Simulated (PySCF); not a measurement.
## Run report: In²⁺, atomic calculation

In²⁺, configuration 1s2 2s2 2p6 3s2 3p6 3d10 4s2 4p6 4d9 5s1 6s1, multiplicity 4. Computed at this level: unrestricted PBE0, ANO-RCC-VTZP, spin-free X2C-1e, Gaussian nucleus (PySCF).

Input:
```python
from pyscf import gto, scf, dft, mp, cc
import basis_set_exchange as bse
mol = gto.M(atom="In 0 0 0", charge=2, spin=3, symmetry="D2h",
            basis=gto.basis.parse(bse.get_basis("ANO-RCC-VTZP", elements=["In"], fmt="nwchem")),
            nucmod="G")
mf = dft.UKS(mol, xc="PBE0").sfx2c1e()
mf.irrep_nelec = {'Ag': (10, 7), 'B1g': (2, 2), 'B2g': (2, 2), 'B3g': (2, 2), 'B1u': (3, 3), 'B2u': (3, 3), 'B3u': (3, 3)}
mf.kernel()
```

The script is an equivalent of what the driver set up; the driver started from orbitals of its own, so the log can be shorter than this script's would be, and it computed the properties (radii, ⟨L²⟩, response) afterwards. It held the occupations shell by shell, which the script's counts by irreducible representation don't always enforce.

Hardware: 1 CPU thread, shared host.

The program's output (extracts):
```
damping factor = 0
level_shift factor = 0
DIIS = <class 'pyscf.scf.diis.CDIIS'>
diis_start_cycle = 1
diis_space = 10
diis_damp = 0
SCF conv_tol = 1e-09
SCF conv_tol_grad = None
number electrons alpha = 25  beta = 22
XC functionals = PBE0
    C. Adamo and V. Barone.,  J. Chem. Phys. 110, 6158 (1999)
    M. Ernzerhof and G. E. Scuseria.,  J. Chem. Phys. 110, 5029 (1999)
cycle= 1 E= -5878.37465110702  delta_E= -0.00883  |g|= 0.0286  |ddm|= 0.0644
cycle= 2 E= -5878.37476220312  delta_E= -0.000111  |g|= 0.00516  |ddm|= 0.0117
cycle= 3 E= -5878.37476956862  delta_E= -7.37e-06  |g|= 0.00216  |ddm|= 0.00609
cycle= 4 E= -5878.37477194287  delta_E= -2.37e-06  |g|= 0.000483  |ddm|= 0.00344
cycle= 5 E= -5878.37477397002  delta_E= -2.03e-06  |g|= 0.000276  |ddm|= 0.0048
cycle= 6 E= -5878.37477623403  delta_E= -2.26e-06  |g|= 0.000121  |ddm|= 0.00878
cycle= 7 E= -5878.37477672877  delta_E= -4.95e-07  |g|= 4.61e-06  |ddm|= 0.00637
cycle= 8 E= -5878.37477672885  delta_E= -8.64e-11  |g|= 6.64e-07  |ddm|= 8.1e-05
converged SCF energy = -5878.37477672885  <S^2> = 3.750651  2S+1 = 4.0003255
```

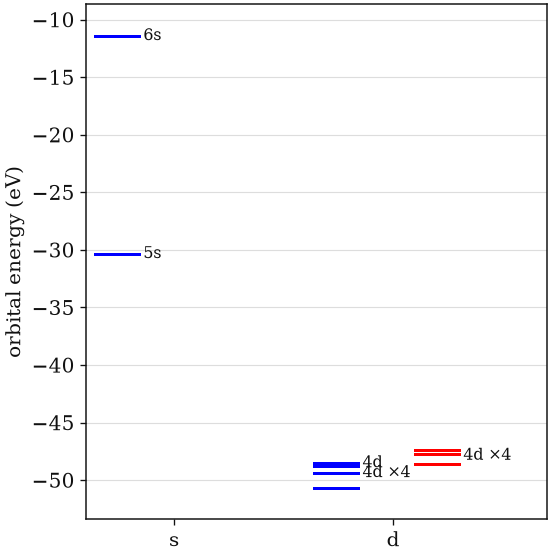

*Orbital energies of the mean field, from the top down to −50.7 eV, by angular momentum, α spin at the left of each column and β at the right; ×n counts the orbitals under one label. Empty levels that the record names by l alone aren't drawn.*

The highest filled orbital is 6s α at −11.4 eV, the lowest empty one d β at −42.6 eV.

Summary:

```
      quantity                    value
       outcome                converged
  total energy       −5878.3748 hartree
          ⟨S²⟩                    3.751
          ⟨L²⟩                     6.01
SCF iterations                        8
      CPU time  3.5 s (integrals apart)
```

Notes:

The driver held the occupations shell by shell, and empty p levels lie below the filled 6s. This is not the ground configuration of the species.
